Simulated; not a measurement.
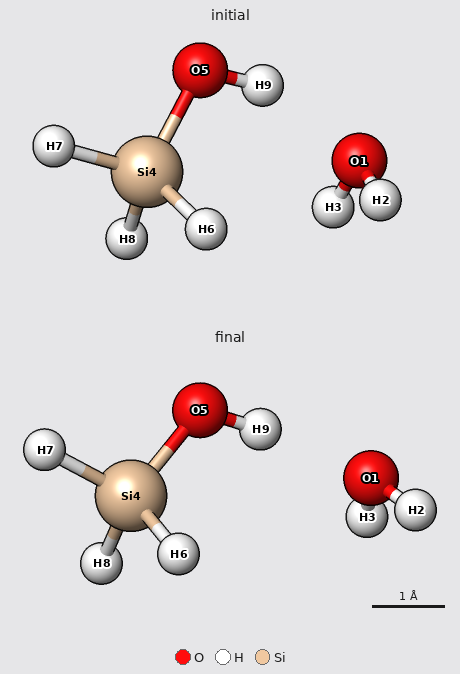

The structure of SiH6O2 before (top) and after (bottom) a relaxation, at one scale.

Style: ball-and-stick. Shown at a tilt.

The calculation used an electronic-structure code, RKS PBE0-D4/def2-TZVP.

The input:
```yaml
crystal:
  periodic: [false, false, false]
  atoms:
    - {symbol: O, position_ang: [-0.192755, 0.015823, -2.015491]}
    - {symbol: H, position_ang: [0.454233, -0.714220, -1.982403]}
    - {symbol: H, position_ang: [-1.046848, -0.429807, -1.856606]}
    - {symbol: Si, position_ang: [0.125717, -0.005227, 1.290477]}
    - {symbol: O, position_ang: [0.291986, 1.355547, 0.336909]}
    - {symbol: H, position_ang: [1.103528, -1.104507, 0.925507]}
    - {symbol: H, position_ang: [0.370960, 0.399055, 2.714183]}
    - {symbol: H, position_ang: [-1.253654, -0.627486, 1.198900]}
    - {symbol: H, position_ang: [0.146833, 1.110920, -0.611575]}
basis:
  gaussian: {orbitals: def2-TZVP}
hamiltonian: {xc: pbe0, dispersion: d4}
relax: {f_tol: 0.005, max_steps: 200}
```

Launched with:
```bash
dft run in.yaml --threads 4 --pin off --events-out ev --progress --plain --max-ram 9574MiB
```

**What changed between the two?**

The energy falls by 2.00 kcal/mol in 12 accepted moves (15 points after the start). The largest force component goes from 1.1 to 0.004 eV/Å. The line search rejected the trial steps at points 3, 7, 12 of the run, counted from 0. The largest move after the best rigid fit is that of H2, 0.58 Å. Largest moves by element: H 0.58 Å, Si 0.25 Å, O 0.25 Å. Some distances before and after: Si4–O5 1.670 → 1.635 Å, Si4–H6 1.516 → 1.493 Å, O5–H9 0.990 → 0.971 Å, Si4–H7 1.500 → 1.483 Å. Bond angles that change, for instance: Si4–O5–H9 109.3° → 117.1°, H2–O1–H3 103.5° → 106.1°.

Time and hardware: the PBE0-D4/def2-TZVP relaxation behind this (9 atoms in its input) took 20 s of wall time on 4 threads of Arm Neoverse V1. The host was shared, and the program was a development build.
